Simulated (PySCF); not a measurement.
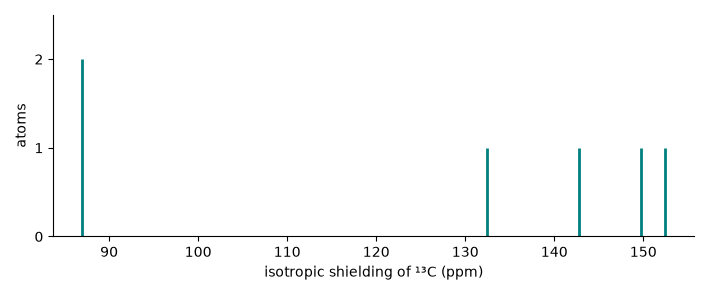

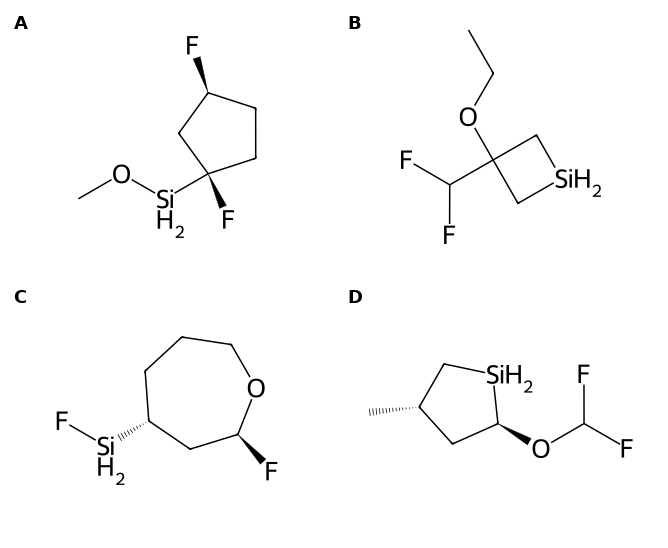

The sticks are computed shieldings of one of the molecules, for one fixed geometry (GFN2-xTB) with near-equal lines merged to their mean. Low shielding means a high chemical shift. Method: GIAO PBE0/pcSseg-1 NMR shielding, non-relativistic, gas phase (PySCF 2.14.0).

Match the spectrum to a structure.

A, `CO[SiH2][C@@]1(F)CC[C@H](F)C1`. Its 6 C atoms give lines at 87.0 (2 atoms), 132.5, 142.8, 149.8, 152.4 ppm.

The geometry is semi-empirical. Around Si such bond lengths and angles can be off by a tenth of an ångström or more and by several degrees, and values that hang on the shape move with them.

Time and hardware: 4 timed runs behind this (PBE0/pcSseg-1 NMR shielding; inputs of 22 atoms) needed 2.2 to 3.1 min of wall time each, on one thread of Intel Xeon at 2.5 GHz. The hosts were shared with other jobs, which can slow a run.
